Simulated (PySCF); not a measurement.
## Run report: C₃H₆PSi (charge −1), spin–spin coupling calculation

System: C₃H₆PSi, charge −1.
Method: mPW1PW91/pcSseg-0 indirect spin-spin coupling, non-relativistic, gas phase (PySCF 2.14.0).

The geometry comes from this level: GFN2-xTB. It belongs to a series of runs on one base structure; here: mPW1PW91/pcSseg-0; aux def2-universal-jkfit. Figures and captions count atoms from 1; the log counts them from 0 in places.

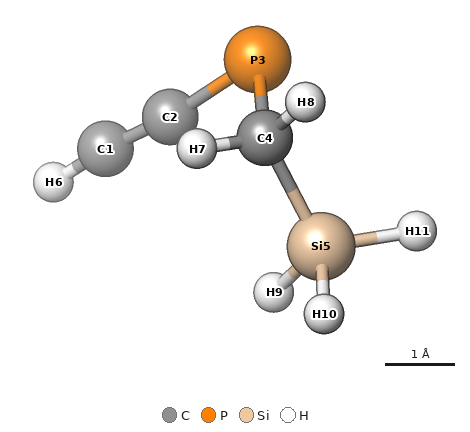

Fig. 1: The input geometry (ball-and-stick view, seen at a tilt; atoms are numbered from 1 in the order of the input). Bond lengths as drawn: C–C 1.21 Å, C–H 1.05 to 1.09 Å, C–P 1.73 to 1.89 Å, C–Si 1.88 Å and H–Si 1.46 to 1.49 Å.

Input
```
{"job": {"kind": "j", "xc": "mPW1PW91", "basis": "pcSseg-0", "scf": {"aux": "def2-universal-jkfit"}}, "charge": -1, "multiplicity": 1}
C      2.594254    -0.862135     0.548390
C      1.682515    -0.137219     0.880799
P      0.511630     1.004710     1.451189
C     -0.441168     1.151261    -0.172548
Si    -1.466156    -0.408418    -0.403600
H      3.315207    -1.569684     0.250276
H      0.254533     1.327487    -0.995936
H     -1.078596     2.034741    -0.078070
H     -0.662934    -1.631514    -0.409842
H     -2.183323    -0.399053    -1.710870
H     -2.520536    -0.507505     0.614250
```

The first line tells a small driver script what to run in PySCF; the rest is the geometry in Å.

Run on 1 CPU thread, shared host.

Launch command:
```bash
OMP_NUM_THREADS=1 python <driver script> task.json out
```

What the program printed
```
final grid: 89712 points
cycle   1  E = -747.6644207044  dE =  2.430e-01  |g| = 3.745e-01  |ddm| = 3.778e+00
cycle   2  E = -747.6692496177  dE = -4.829e-03  |g| = 3.819e-01  |ddm| = 1.608e+00
cycle   3  E = -747.7097678589  dE = -4.052e-02  |g| = 1.323e-01  |ddm| = 7.794e-01
cycle   4  E = -747.7139228474  dE = -4.155e-03  |g| = 3.413e-02  |ddm| = 1.580e-01
cycle   5  E = -747.7141957055  dE = -2.729e-04  |g| = 1.319e-02  |ddm| = 5.954e-02
cycle   6  E = -747.7142486634  dE = -5.296e-05  |g| = 1.300e-03  |ddm| = 2.472e-02
cycle   7  E = -747.7142491672  dE = -5.038e-07  |g| = 6.861e-04  |ddm| = 4.637e-03
cycle   8  E = -747.7142493252  dE = -1.579e-07  |g| = 1.512e-04  |ddm| = 1.503e-03
cycle   9  E = -747.7142493328  dE = -7.690e-09  |g| = 3.009e-05  |ddm| = 3.798e-04
cycle  10  E = -747.7142493333  dE = -4.090e-10  |g| = 4.244e-06  |ddm| = 8.913e-05
converged SCF energy = -747.7142493333

Indirect spin-spin couplings (Hz)
  i      j    bonds     total        FC       PSO       DSO        SD
  0 C    1 C    1    321.372   316.356     4.875     0.141         -
  0 C    2 P    2    -19.007    -7.052   -13.111    -0.168     1.323
  0 C    3 C    3     12.154    11.896     0.298    -0.040         -
  0 C    4 Si   4     -1.068    -1.112     0.025     0.017     0.002
  0 C    5 H    1    236.788   236.921    -0.785     0.653         -
  0 C    6 H    4      0.628     0.709    -0.057    -0.024         -
  0 C    7 H    4      0.933     1.036     0.253    -0.357         -
  1 C    2 P    1   -104.042   -86.990   -16.902     0.231    -0.380
  1 C    3 C    2     -6.698    -6.635    -0.113     0.050         -
  1 C    4 Si   3     -2.439    -2.392    -0.031    -0.021     0.005
  1 C    5 H    2     24.924    22.314     3.691    -1.081         -
  1 C    6 H    3      4.662     4.455    -0.056     0.264         -
  1 C    7 H    3     10.549    10.824     0.091    -0.366         -
  1 C    8 H    4      0.522     0.226    -0.036     0.332         -
  1 C    9 H    4     -0.467    -0.323     0.050    -0.194         -
  1 C   10 H    4     -0.246    -0.160     0.039    -0.125         -
  2 P    3 C    1    -84.556   -96.563     5.175     0.210     6.621
  2 P    4 Si   2     -1.940    -4.163     0.912    -0.002     1.313
  2 P    5 H    3     -6.275    -3.324    -2.085    -0.641    -0.225
  2 P    6 H    2     -1.128    -2.218     1.099    -0.148     0.139
  2 P    7 H    2     16.072    13.621     2.089    -0.075     0.439
  2 P    8 H    3      3.293     3.799    -0.065    -0.032    -0.409
  2 P    9 H    3      8.271     9.390    -0.640    -0.543     0.065
  2 P   10 H    3      3.679     4.175    -0.123    -0.015    -0.358
  3 C    4 Si   1   -117.680  -118.583     2.204    -0.090    -1.210
  3 C    5 H    4     -3.816    -3.769     0.164    -0.211         -
  3 C    6 H    1    142.197   139.393     1.781     1.023         -
  3 C    7 H    1    134.990   131.994     1.983     1.013         -
  3 C    8 H    2      0.836     0.947     0.079    -0.190         -
  3 C    9 H    2      2.145     2.265     0.053    -0.173         -
  3 C   10 H    2      1.746     1.862     0.057    -0.173         -
  4 Si   5 H    5      0.751     0.675    -0.031     0.104     0.003
  4 Si   6 H    2      6.175     6.079     0.118     0.112    -0.134
  4 Si   7 H    2     10.378    10.219     0.168     0.109    -0.119
  4 Si   8 H    1   -278.936  -279.202     0.216    -0.280     0.330
  4 Si   9 H    1   -171.941  -171.890    -0.133    -0.257     0.339
  4 Si  10 H    1   -251.562  -251.665     0.021    -0.268     0.350
  5 H    6 H    5     -0.460    -0.087     0.122    -0.495         -
  5 H    7 H    5     -0.862    -0.059     0.417    -1.220         -
  5 H    8 H    6      0.158     0.077    -0.009     0.090         -
  5 H    9 H    6     -0.605    -0.093     0.116    -0.629         -
  5 H   10 H    6     -0.678    -0.055     0.178    -0.801         -
  6 H    7 H    2    -13.283   -12.734     1.088    -1.637         -
  6 H    8 H    3      0.793     1.184     0.098    -0.490         -
  6 H    9 H    3     -0.149     0.071     0.039    -0.259         -
  6 H   10 H    3      4.237     5.946     0.508    -2.217         -
  7 H    8 H    3      4.912     6.689     0.493    -2.270         -
  7 H    9 H    3     -0.272     0.126     0.107    -0.505         -
  7 H   10 H    3      1.623     1.749     0.035    -0.160         -
  8 H    9 H    2     -2.028    -0.728     0.129    -1.429         -
  8 H   10 H    2     -4.817    -3.196     0.178    -1.799         -
  9 H   10 H    2     -2.515    -1.217     0.158    -1.456         -
```

Results in brief

```json
{"quantity": "outcome", "value": "converged"}
{"quantity": "total energy", "value": "−747.714249 hartree"}
{"quantity": "HOMO", "value": "0.71 eV"}
{"quantity": "LUMO", "value": "5.28 eV"}
{"quantity": "wall time", "value": "7.8 s"}
{"quantity": "peak memory", "value": "0.42 GiB"}
```

Settings chosen away from the usual ones: mPW1PW91/pcSseg-0; aux def2-universal-jkfit. The highest filled orbital lies above zero: either the extra electron isn't bound at this level, or the self-interaction error of the functional lifts the level.

Hardware: one thread of Intel Xeon Platinum 8259CL. The machine was shared with other jobs.
